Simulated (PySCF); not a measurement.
# C₃H₅F: X-ray absorption calculation

- system: C₃H₅F, SMILES FC1CC1
- method: core-valence-separated TDA BHandHLYP/aug-pcX-1 H:pcseg-1, K edges, non-relativistic, gas phase (PySCF 2.14.0)

The geometry comes from this level: PBE0-D3(BJ)/def2-SVP.

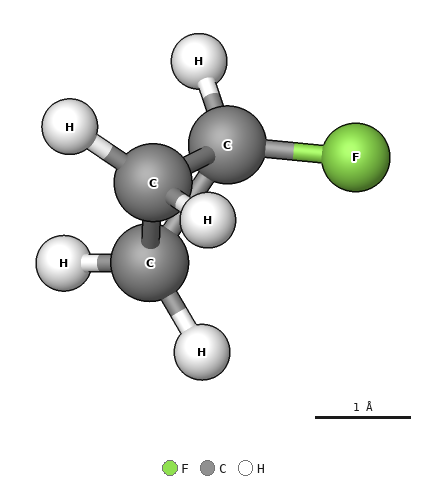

Figure 1. The input geometry (ball-and-stick view, seen at a tilt). Bond lengths as drawn: C–C 1.49 to 1.51 Å, C–F 1.36 Å and C–H 1.09 to 1.10 Å.

### Input
```
{"job": {"kind": "xas", "xc": "BHandHLYP", "basis": {"default": "aug-pcX-1", "H": "pcseg-1"}}, "charge": 0, "multiplicity": 1}
F      1.753247     0.724352     0.287976
C      0.692436     0.232052    -0.401528
C     -0.113640    -0.841796     0.235791
C     -0.669477     0.557105     0.096586
H      0.888008     0.201998    -1.478841
H     -0.513938    -1.643182    -0.390665
H      0.200184    -1.150346     1.236319
H     -1.465697     0.751199    -0.626888
H     -0.716791     1.161118     1.006326
```

The first line tells a small driver script what to run in PySCF; the rest is the geometry in Å.

Run on 1 CPU thread, shared host.

Launched with:
```bash
OMP_NUM_THREADS=1 python <driver script> task.json out
```

### Output
```
coarse grid: 7448 points
cycle   1  E = -216.9251231563  dE =  5.816e-01  |g| = 4.475e-01  |ddm| = 2.865e+00
cycle   2  E = -216.9322338935  dE = -7.111e-03  |g| = 4.643e-01  |ddm| = 5.657e-01
cycle   3  E = -216.9627381581  dE = -3.050e-02  |g| = 4.197e-02  |ddm| = 2.598e-01
cycle   4  E = -216.9629784185  dE = -2.403e-04  |g| = 1.959e-02  |ddm| = 6.463e-02
cycle   5  E = -216.9630603569  dE = -8.194e-05  |g| = 4.079e-03  |ddm| = 2.394e-02
cycle   6  E = -216.9630640808  dE = -3.724e-06  |g| = 4.048e-04  |ddm| = 6.276e-03
final grid: 72088 points
cycle   7  E = -216.9849438256  dE = -5.421e-05  |g| = 2.994e-03  |ddm| = 2.184e-02
cycle   8  E = -216.9849437989  dE =  2.668e-08  |g| = 2.895e-03  |ddm| = 6.073e-03
cycle   9  E = -216.9849452111  dE = -1.412e-06  |g| = 3.288e-04  |ddm| = 2.524e-03
cycle  10  E = -216.9849452227  dE = -1.162e-08  |g| = 1.421e-04  |ddm| = 2.670e-04
cycle  11  E = -216.9849452266  dE = -3.949e-09  |g| = 1.092e-05  |ddm| = 1.711e-04
cycle  12  E = -216.9849452267  dE = -4.457e-11  |g| = 2.990e-06  |ddm| = 3.080e-05
```

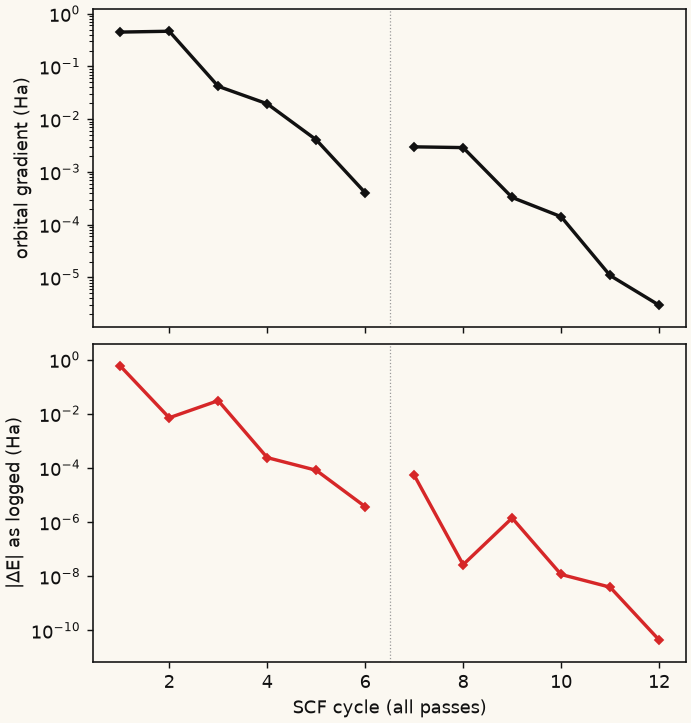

Figure 2. Convergence of the self-consistent field: orbital gradient and size of the energy change against the SCF cycle. The dotted line marks the change from a coarse to the final integration grid. The first 6 cycles use a coarse grid, the final grid takes over at cycle 7, and the field converges after 12 cycles in all.

```
converged SCF energy = -216.9849452267

C K edge
   eV          f      from atoms
  285.925   0.00750   C3 C2
  285.934   0.02030   C2 C3
  286.170   0.00157   C3 C2
  286.179   0.03177   C2 C3
  286.649   0.02058   C3 C2
  286.656   0.01951   C2 C3
  287.179   0.01606   C3 C2
  287.189   0.00498   C2 C3
  287.263   0.00891   C2 C3
  287.271   0.03576   C3 C2
  287.312   0.04721   C1
  287.679   0.00459   C3 C2
  287.685   0.00413   C2 C3
  288.305   0.00055   C3 C2
  288.310   0.00093   C2 C3
  288.321   0.02168   C1

F K edge
   eV          f      from atoms
  685.749   0.02980   F0
  686.823   0.00988   F0
  687.199   0.00281   F0
  687.244   0.00064   F0
  687.528   0.00232   F0
  688.455   0.00427   F0
  688.752   0.00182   F0
  688.871   0.00006   F0
```

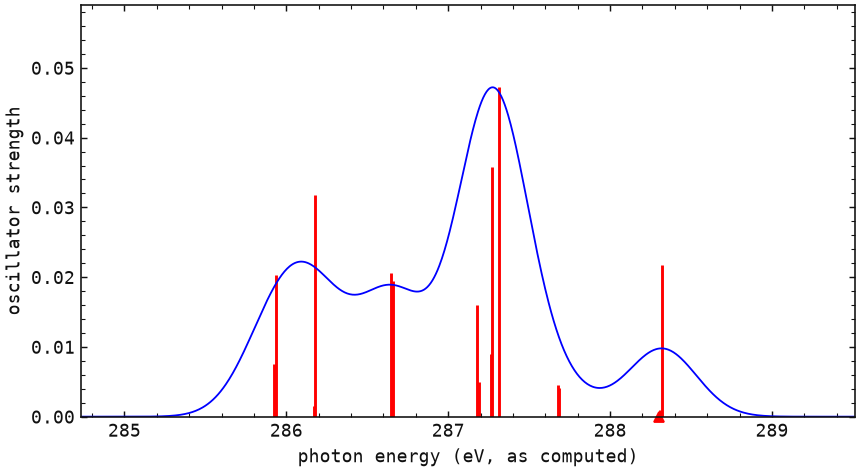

Figure 3. Core excitations at the C K edge, with a Gaussian envelope of 0.5 eV full width. The first lies at 285.93 eV, the strongest at 287.31 eV (f = 0.047).

### Summary

| quantity | value |
| --- | --- |
| outcome | converged |
| total energy | −216.984945 hartree |
| HOMO | −9.64 eV |
| LUMO | 0.92 eV |
| dipole moment | 1.83 D |
| wall time | 9.5 s |
| peak memory | 0.62 GiB |

Hardware used: one thread of AMD EPYC. The machine was shared with other jobs.
